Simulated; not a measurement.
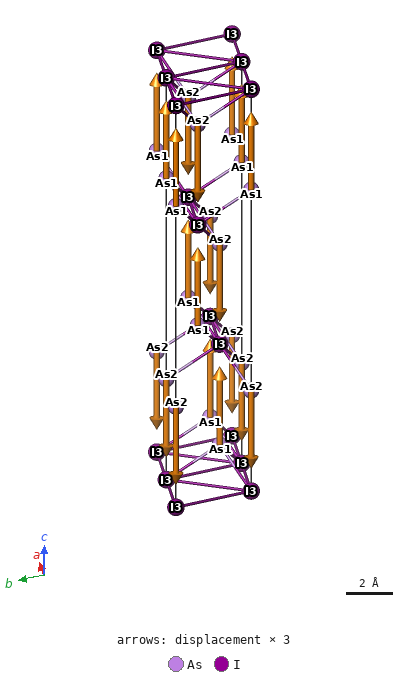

A relaxation of solid As₂I (built on the cadmium chloride_166 type) (coarse preliminary run). The starting structure is drawn; orange arrows show the displacements (the part carried along by the change of the cell is left out), 3 times their true length.

The picture is a ball-and-stick view of the conventional cell (3 times the calculation's cell), repeated 2 × 1 × 1 with one cell outlined, seen from a free direction. Lengths and directions refer to the drawn axes.

Case: anti-cadmium chloride type (R-3m, No. 166).

Method: DFT PBE, scalar-relativistic, plane waves, PAW. (plane-wave cutoff 420 eV; k-point mesh 6 × 6 × 6; occupations gaussian; smearing width 0.1 eV; no spin polarisation; cell and atoms relaxed; force threshold 0.04 eV/Å; at most 70 steps)

Which element moves most?

Arsenic: up to 1.19 Å, against 0.00 Å for iodine.

Describe the change and its energy.

The largest moves relative to the cell, 1.19 Å, are those of As1 and As2. As2 goes along −c. I stays in place. The volume changes by −0.2 %, with a = b 4.052 → 3.656 Å (−9.8 %), c 18.357 → 22.502 Å (+22.6 %). Some distances before and after: As1–As2 3.851 → 2.512 Å, As1–I3 2.795 → 3.725 Å, I3–I3 4.052 → 3.656 Å. New bonds form: As1–As2 (3.85 → 2.51 Å). The space group stays R-3m (No. 166). After 14 accepted moves (16 points after the start) the energy has fallen by 3.075 eV per cell of the calculation. Largest force component: 1.5 eV/Å at the start, 0.0062 eV/Å at the end. The pressure goes from 3.67 to 0.04 GPa. At 2 points the geometry stayed and the basis and grid were re-selected for the new cell (energy shift of 15.1 meV per cell of the calculation at most each time).

Time and hardware: the PBE cell relaxation behind this (3 atoms in its input) took 60 s (wall time) on one thread of Intel Xeon at 2.6 GHz (Ice Lake), with a peak memory of 0.46 GiB. The command was `dft run input.yaml --threads 1 --pin off --max-ram 2560MiB --backend cpu --events-out ev --progress --plain --runs-dir out`. The host was shared with other jobs. The program was a development build.
